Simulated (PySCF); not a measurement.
Geometry relaxation, with input and output: C2F3N

The run: geometry relaxation of C2F3N, SMILES [C-]#[N+]C(F)(F)F. Method and program: SVWN5/def2-SVP, RKS (PySCF 2.14.0).

The geometry comes from this level: GFN2-xTB symmetrised. Figures and captions count atoms from 1; the log counts them from 0 in places.

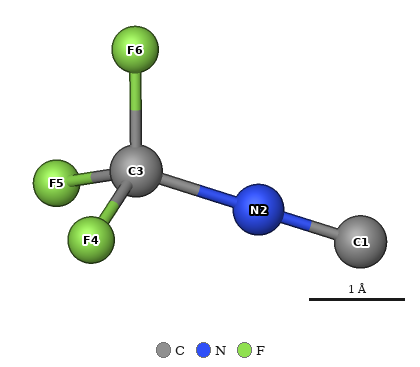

Fig. 1: The structure as given in the input (ball-and-stick view, seen at a tilt; atoms are numbered from 1 in the order of the input).

**Input (job.py)**
```python
import numpy
from pyscf import gto, dft, symm
from pyscf.hessian import thermo
from pyscf.geomopt.geometric_solver import kernel as optimise

mol = gto.Mole()
mol.atom = '''
C      1.740128    -3.560754     1.859022
N      0.864504    -1.772355     0.923796
C     -0.182007     0.373372    -0.194732
F     -2.313136    -0.191246    -1.406916
F      1.406882     1.390283    -1.858599
F     -0.716151     2.122690     1.532288
'''
mol.verbose = 3
mol.basis = 'def2-svp'
mol.unit = 'bohr'
mol.max_memory = 1860
mol.build()

ks = dft.RKS(mol, xc='svwn')
ks.conv_tol = 1e-10
ks.grids.level = 4
converged, mol_eq = optimise(ks, maxsteps=80)
print('converged:', converged)
print(mol_eq.tostring())

ks.reset(mol_eq)
mol = mol_eq
ks.kernel()
etot = ks.e_tot
print(f'total energy: {etot:.8f} hartree')
hess = ks.Hessian().kernel()
modes = thermo.harmonic_analysis(mol, hess)
print('frequencies (1/cm)', numpy.round(modes['freq_wavenumber'], 1))
symm.geom.TOLERANCE = 1e-3  # for the symmetry number
th = thermo.thermo(ks, modes['freq_au'], 298.15, 101325)
thermo.dump_thermo(mol, th)
```

Launch command:
```bash
OMP_NUM_THREADS=1 python job.py
```

**The program's output**
```
#|     Arguments passed to driver run_optimizer():      |#
customengine              <pyscf.geomopt.geometric_solver.PySCFEngine object>
maxiter                   80
----------------------------------------------------------
Custom engine selected.
Bonds will be generated from interatomic distances less than 1.20 times sum of covalent radii
18 internal coordinates being used (instead of 18 Cartesians)
Internal coordinate system (atoms numbered from 1):
Distance 1-2
Distance 2-3
Distance 3-4
Distance 3-5
Distance 3-6
Angle 2-3-4
Angle 2-3-5
Angle 2-3-6
Angle 4-3-5
Angle 4-3-6
Angle 5-3-6
LinearAngleX 1-2-3
LinearAngleY 1-2-3
Translation-X 1-6
Translation-Y 1-6
Translation-Z 1-6
Rotation-A 1-6
Rotation-B 1-6
Rotation-C 1-6
<class 'geometric.internal.Distance'> : 5
<class 'geometric.internal.Angle'> : 6
<class 'geometric.internal.LinearAngle'> : 2
<class 'geometric.internal.TranslationX'> : 1
<class 'geometric.internal.TranslationY'> : 1
<class 'geometric.internal.TranslationZ'> : 1
<class 'geometric.internal.RotationA'> : 1
<class 'geometric.internal.RotationB'> : 1
<class 'geometric.internal.RotationC'> : 1
> ===== Optimization Info: ====
> Job type: Energy minimization
> Maximum number of optimization cycles: 80
> Initial / maximum trust radius (Angstrom): 0.100 / 0.300
> Convergence Criteria:
> Will converge when all 5 criteria are reached:
>  |Delta-E| < 1.00e-06
>  RMS-Grad  < 3.00e-04
>  Max-Grad  < 4.50e-04
>  RMS-Disp  < 1.20e-03
>  Max-Disp  < 1.80e-03
> === End Optimization Info ===

Geometry optimization cycle 1
Cartesian coordinates (Angstrom)
 Atom        New coordinates             dX        dY        dZ
   C   0.920836  -1.884270   0.983752   -0.000000  0.000000  0.000000
   N   0.457476  -0.937890   0.488852   -0.000000  0.000000  0.000000
   C  -0.096314   0.197580  -0.103048    0.000000  0.000000  0.000000
   F  -1.224059  -0.101203  -0.744508    0.000000  0.000000  0.000000
   F   0.744490   0.735706  -0.983528    0.000000  0.000000  0.000000
   F  -0.378971   1.123279   0.810852    0.000000  0.000000  0.000000
converged SCF energy = -427.110300635467
--------------- RKS_Scanner gradients ---------------
         x                y                z
0 C    -0.0172677783     0.0353211402    -0.0184474977
1 N     0.0187636401    -0.0386445768     0.0200885758
2 C     0.0080270964    -0.0158401864     0.0083963879
3 F    -0.0076284802     0.0030905392    -0.0054316292
4 F     0.0017042499     0.0071012304    -0.0065537191
5 F    -0.0035925707     0.0089746628     0.0019256148
----------------------------------------------
cycle 1: E = -427.110300635  dE = -427.11  norm(grad) = 0.0693659
Step    0 : Gradient = 2.832e-02/4.742e-02 (rms/max) Energy = -427.1103006355
Hessian Eigenvalues: 5.00000e-02 5.00000e-02 5.00000e-02 ... 5.92290e-01 5.92511e-01 1.25111e+00

Geometry optimization cycle 2
Cartesian coordinates (Angstrom)
 Atom        New coordinates             dX        dY        dZ
   C   0.919337  -1.880209   0.981970   -0.001499  0.004061 -0.001783
   N   0.448460  -0.918964   0.479325   -0.009016  0.018926 -0.009527
   C  -0.104035   0.212481  -0.110769   -0.007721  0.014901 -0.007722
   F  -1.221645  -0.116338  -0.739633    0.002414 -0.015135  0.004875
   F   0.754370   0.723721  -0.979058    0.009880 -0.011985  0.004470
   F  -0.373421   1.112333   0.821951    0.005550 -0.010946  0.011100
converged SCF energy = -427.111534447171
--------------- RKS_Scanner gradients ---------------
         x                y                z
0 C    -0.0007901765     0.0016509104    -0.0008461869
1 N    -0.0020498475     0.0041349151    -0.0021857217
2 C     0.0007984258    -0.0014207633     0.0007801218
3 F    -0.0017288908    -0.0031826532    -0.0003891381
4 F     0.0032537798    -0.0010870516    -0.0008882266
5 F     0.0005083299    -0.0001141771     0.0035099271
----------------------------------------------
cycle 2: E = -427.111534447  dE = -0.00123381  norm(grad) = 0.00847501
Step    1 : Displace = 1.676e-02/2.312e-02 (rms/max) Trust = 1.000e-01 (=) Grad = 3.460e-03/5.107e-03 (rms/max) E (change) = -427.1115344472 (-1.234e-03) Quality = 0.857
Hessian Eigenvalues: 4.99991e-02 5.00000e-02 5.00000e-02 ... 5.92029e-01 5.92414e-01 1.14542e+00

Geometry optimization cycle 3
Cartesian coordinates (Angstrom)
 Atom        New coordinates             dX        dY        dZ
   C   0.924241  -1.889760   0.987061    0.004903 -0.009551  0.005091
   N   0.452434  -0.926382   0.483528    0.003973 -0.007418  0.004203
   C  -0.102867   0.210435  -0.109350    0.001168 -0.002046  0.001419
   F  -1.219640  -0.106153  -0.740485    0.002005  0.010184 -0.000852
   F   0.745693   0.729814  -0.978718   -0.008677  0.006094  0.000340
   F  -0.376366   1.116098   0.812951   -0.002945  0.003765 -0.009001
converged SCF energy = -427.111663312157
--------------- RKS_Scanner gradients ---------------
         x                y                z
0 C     0.0011438974    -0.0023061411     0.0012190736
1 N    -0.0014439355     0.0028520154    -0.0015253750
2 C     0.0010520053    -0.0020139974     0.0010815055
3 F     0.0002277339     0.0008521509    -0.0000375759
4 F    -0.0007893948     0.0003972303     0.0000849650
5 F    -0.0001924025     0.0002079487    -0.0008443930
----------------------------------------------
cycle 3: E = -427.111663312  dE = -0.000128865  norm(grad) = 0.00541775
Step    2 : Displace = 9.673e-03/1.191e-02 (rms/max) Trust = 1.414e-01 (+) Grad = 2.212e-03/3.542e-03 (rms/max) E (change) = -427.1116633122 (-1.289e-04) Quality = 0.795
Hessian Eigenvalues: 4.99917e-02 5.00000e-02 5.00000e-02 ... 5.92023e-01 5.92415e-01 1.17221e+00

Geometry optimization cycle 4
Cartesian coordinates (Angstrom)
 Atom        New coordinates             dX        dY        dZ
   C   0.923753  -1.888225   0.986395   -0.000487  0.001535 -0.000666
   N   0.452406  -0.925805   0.483507   -0.000028  0.000577 -0.000022
   C  -0.103509   0.211770  -0.109783   -0.000642  0.001335 -0.000433
   F  -1.220102  -0.108028  -0.740262   -0.000462 -0.001875  0.000223
   F   0.747251   0.729263  -0.978631    0.001558 -0.000551  0.000087
   F  -0.376167   1.115696   0.814939    0.000198 -0.000402  0.001988
converged SCF energy = -427.111675970528
--------------- RKS_Scanner gradients ---------------
         x                y                z
0 C     0.0001641363    -0.0003104505     0.0001740855
1 N    -0.0003233540     0.0005758896    -0.0003339742
2 C     0.0003709905    -0.0006775163     0.0003712274
3 F    -0.0002414021     0.0000187779    -0.0001518095
4 F     0.0001015161     0.0001513834    -0.0001911415
5 F    -0.0000754671     0.0002289906     0.0001102495
----------------------------------------------
cycle 4: E = -427.111675971  dE = -1.26584e-05  norm(grad) = 0.00128746
Step    3 : Displace = 1.628e-03/1.907e-03 (rms/max) Trust = 2.000e-01 (+) Grad = 5.256e-04/8.570e-04 (rms/max) E (change) = -427.1116759705 (-1.266e-05) Quality = 1.119
Hessian Eigenvalues: 4.98689e-02 5.00000e-02 5.00000e-02 ... 5.92408e-01 6.29008e-01 1.10983e+00

Geometry optimization cycle 5
Cartesian coordinates (Angstrom)
 Atom        New coordinates             dX        dY        dZ
   C   0.923994  -1.887939   0.986450    0.000240  0.000285  0.000055
   N   0.452684  -0.925625   0.483800    0.000278  0.000180  0.000294
   C  -0.103718   0.212321  -0.109694   -0.000209  0.000551  0.000089
   F  -1.219880  -0.108209  -0.739939    0.000221 -0.000181  0.000323
   F   0.747187   0.729534  -0.978152   -0.000064  0.000271  0.000479
   F  -0.376364   1.115560   0.815304   -0.000197 -0.000136  0.000365
converged SCF energy = -427.111676692915
--------------- RKS_Scanner gradients ---------------
         x                y                z
0 C     0.0000077912     0.0000024567     0.0000081305
1 N    -0.0000665726     0.0000652541    -0.0000618924
2 C     0.0000715609    -0.0001059733     0.0000633944
3 F    -0.0000571948    -0.0000217052    -0.0000273161
4 F     0.0000423817     0.0000088111    -0.0000453349
5 F    -0.0000017419     0.0000378201     0.0000416424
----------------------------------------------
cycle 5: E = -427.111676693  dE = -7.22387e-07  norm(grad) = 0.000211208
```

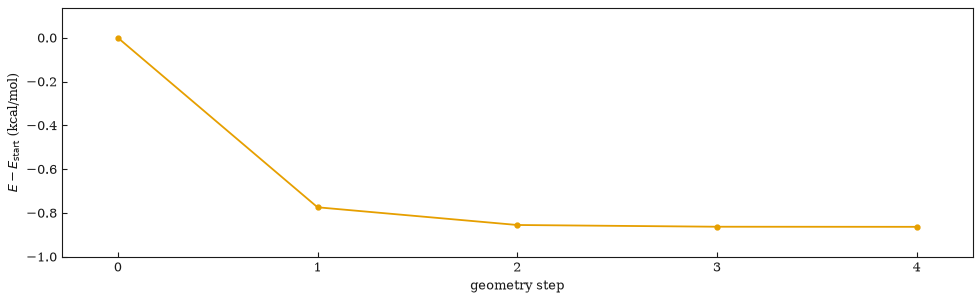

Fig. 2: Progress of the relaxation, step by step (steps are counted from 0).

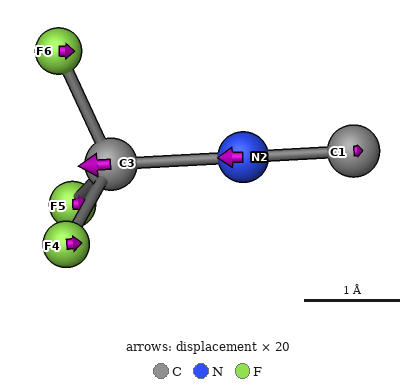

Fig. 3: The starting structure with the displacements as pink arrows, magnified 20 times (ball-and-stick view, seen at a tilt). The two geometries are laid on each other by the best rigid fit. After 4 geometry steps the energy has fallen by 0.86 kcal/mol. Largest force component: 2 eV/Å at the start, 0.0054 eV/Å at the end. The largest move after the best rigid fit is that of C3, 0.018 Å. Largest moves by element: C 0.018 Å, N 0.014 Å, F 0.009 Å. Distances before and after: C1–N2 1.164 → 1.184 Å, C3–F4 1.331 → 1.321 Å. (Atoms are counted from 1 in the order of the input.)

```
Step    4 : Displace = 2.543e-04/4.939e-04 (rms/max) Trust = 2.828e-01 (+) Grad = 8.623e-05/1.427e-04 (rms/max) E (change) = -427.1116766929 (-7.224e-07) Quality = 1.123
Hessian Eigenvalues: 4.98689e-02 5.00000e-02 5.00000e-02 ... 5.92408e-01 6.29008e-01 1.10983e+00
Converged! =D

converged: True
C           0.92399375       -1.88793926        0.98645048
N           0.45268392       -0.92562490        0.48380049
C          -0.10371823        0.21232119       -0.10969429
F          -1.21988049       -0.10820913       -0.73993890
F           0.74718711        0.72953392       -0.97815234
F          -0.37636424        1.11555991        0.81530402
converged SCF energy = -427.111676692907
total energy: -427.11167669 hartree
frequencies (1/cm) [ 165.6  166.3  446.5  446.8  558.   623.5  624.2  857.5 1232.3 1274.1
 1274.1 2199.7]
temperature 298.1500 [K]
pressure 101325.00 [Pa]
Rotational constants [GHz] 5.74799 3.22905 3.22904
Symmetry number 1
Zero-point energy (ZPE) 0.02248 [Eh]   59026.444 [J/mol]
                           tot       elec      trans        rot        vib
Entropy [J/mol/K]       308.936      0.000    165.544    109.146     34.247
Cv [J/mol/K]             69.563      0.000     12.472     12.472     44.619
Cp [J/mol/K]             77.877      0.000     20.786     12.472     44.619
Internal energy [J/mol]                      3718.434   3718.434  65190.863
Internal energy [Eh]   -427.08401  -427.11168
Enthalpy [J/mol]                             6197.391   3718.434  65190.863
Enthalpy [Eh]          -427.08307
Gibbs free energy [J/mol]                  -43159.416 -28823.361  54980.050
Gibbs free energy [Eh] -427.11815
```

**Trajectory as extended XYZ (Å, eV, eV/Å), 5 frames, from step=0 to step=4**
```
6
Properties=species:S:1:pos:R:3:forces:R:3 step=0 energy=-11622.26336
C     0.9208   -1.8843    0.9838    0.8879  -1.8163   0.9486
N     0.4575   -0.9379    0.4889   -0.9649   1.9872  -1.0330
C    -0.0963    0.1976   -0.1030   -0.4128   0.8145  -0.4318
F    -1.2241   -0.1012   -0.7445    0.3923  -0.1589   0.2793
F     0.7445    0.7357   -0.9835   -0.0876  -0.3652   0.3370
F    -0.3790    1.1233    0.8109    0.1847  -0.4615  -0.0990
6
Properties=species:S:1:pos:R:3:forces:R:3 step=1 energy=-11622.29693
C     0.9193   -1.8802    0.9820    0.0406  -0.0849   0.0435
N     0.4485   -0.9190    0.4793    0.1054  -0.2126   0.1124
C    -0.1040    0.2125   -0.1108   -0.0411   0.0731  -0.0401
F    -1.2216   -0.1163   -0.7396    0.0889   0.1637   0.0200
F     0.7544    0.7237   -0.9791   -0.1673   0.0559   0.0457
F    -0.3734    1.1123    0.8220   -0.0261   0.0059  -0.1805
6
Properties=species:S:1:pos:R:3:forces:R:3 step=2 energy=-11622.30044
C     0.9242   -1.8898    0.9871   -0.0588   0.1186  -0.0627
N     0.4524   -0.9264    0.4835    0.0742  -0.1467   0.0784
C    -0.1029    0.2104   -0.1094   -0.0541   0.1036  -0.0556
F    -1.2196   -0.1062   -0.7405   -0.0117  -0.0438   0.0019
F     0.7457    0.7298   -0.9787    0.0406  -0.0204  -0.0044
F    -0.3764    1.1161    0.8130    0.0099  -0.0107   0.0434
6
Properties=species:S:1:pos:R:3:forces:R:3 step=3 energy=-11622.30079
C     0.9238   -1.8882    0.9864   -0.0084   0.0160  -0.0090
N     0.4524   -0.9258    0.4835    0.0166  -0.0296   0.0172
C    -0.1035    0.2118   -0.1098   -0.0191   0.0348  -0.0191
F    -1.2201   -0.1080   -0.7403    0.0124  -0.0010   0.0078
F     0.7473    0.7293   -0.9786   -0.0052  -0.0078   0.0098
F    -0.3762    1.1157    0.8149    0.0039  -0.0118  -0.0057
6
Properties=species:S:1:pos:R:3:forces:R:3 step=4 energy=-11622.30080
C     0.9240   -1.8879    0.9865   -0.0004  -0.0001  -0.0004
N     0.4527   -0.9256    0.4838    0.0034  -0.0034   0.0032
C    -0.1037    0.2123   -0.1097   -0.0037   0.0054  -0.0033
F    -1.2199   -0.1082   -0.7399    0.0029   0.0011   0.0014
F     0.7472    0.7295   -0.9782   -0.0022  -0.0005   0.0023
F    -0.3764    1.1156    0.8153    0.0001  -0.0019  -0.0021
```

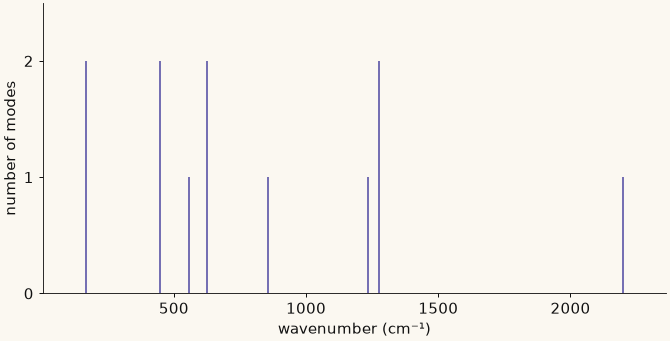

Fig. 4: Harmonic vibrational wavenumbers from the force constants; neighbouring modes closer than 9 cm⁻¹ are counted in one stick. 12 modes from 166 to 2200 cm⁻¹, none imaginary.

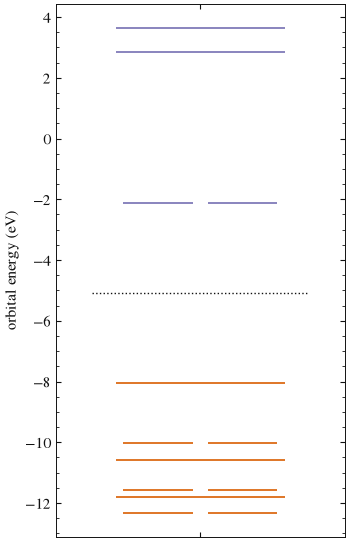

Fig. 5: Orbital energies near the frontier; the dotted line parts filled from empty levels, and levels within 0.02 eV of each other stand side by side. Highest filled −8.05 eV, lowest empty −2.14 eV, 5.91 eV apart.

**Results in brief**

```csv
quantity,value
outcome,converged
total energy,−427.111677 hartree
basis functions,84
HOMO,−8.05 eV
LUMO,−2.14 eV
zero-point energy,0.022482 hartree
dipole moment,1.34 D
"wavenumbers, lowest and highest",166 and 2200 cm⁻¹
hardware,"1 thread of Arm Neoverse V2, 24 GiB of memory available, shared host"
wall time,2.5 min
peak memory,0.69 GiB
```

**Remarks**

The record of the run, not the program, notes: symmetry number missed.
